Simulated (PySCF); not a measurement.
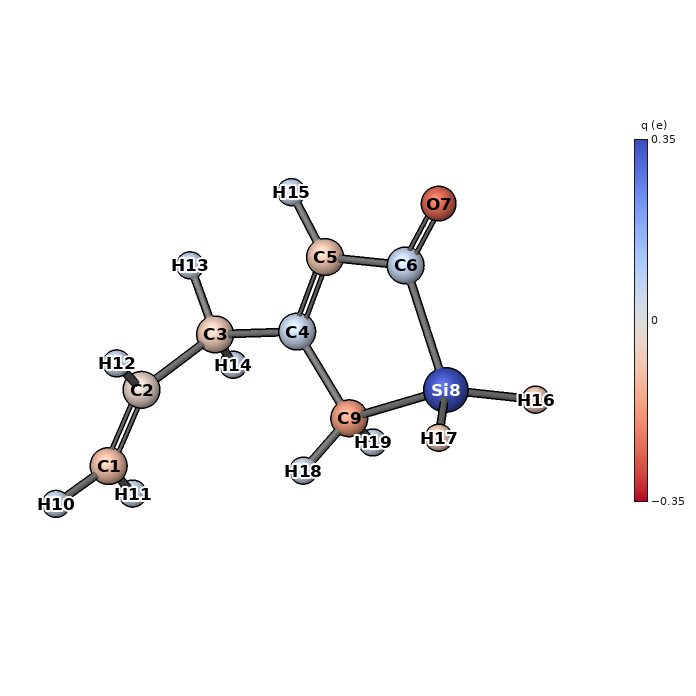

Atoms are coloured by their Hirshfeld charges. Computed geometry: GFN2-xTB optimisation. No frequency run is at hand to confirm it as a minimum. Properties computed with PBE0/pcSseg-1, gas phase (PySCF 2.14.0).

Question: Which atom carries the highest charge (most positive or least negative)?

Answer: Si8 (0.34 e).

Question: And the lowest?

Answer: O7 (−0.25 e).

Give the Hirshfeld charges atom by atom.

```csv
atom,value (e)
C1,−0.10
C2,−0.03
C3,−0.06
C4,0.05
C5,−0.08
C6,0.06
O7,−0.25
Si8,0.34
C9,−0.17
H10,0.05
H11,0.05
H12,0.05
H13,0.05
H14,0.05
H15,0.05
H16,−0.07
H17,−0.07
H18,0.04
H19,0.04
```

The geometry is semi-empirical. Around Si such bond lengths and angles can be off by a tenth of an ångström or more and by several degrees, and values that hang on the shape move with them.

Cost: the PBE0/pcSseg-1 NMR shielding run behind this (19 atoms in its input) took 35 s (wall time) on one thread of Intel Xeon 6975P-C, with a peak memory of 0.92 GiB. The host was shared with other jobs, which can slow a run.
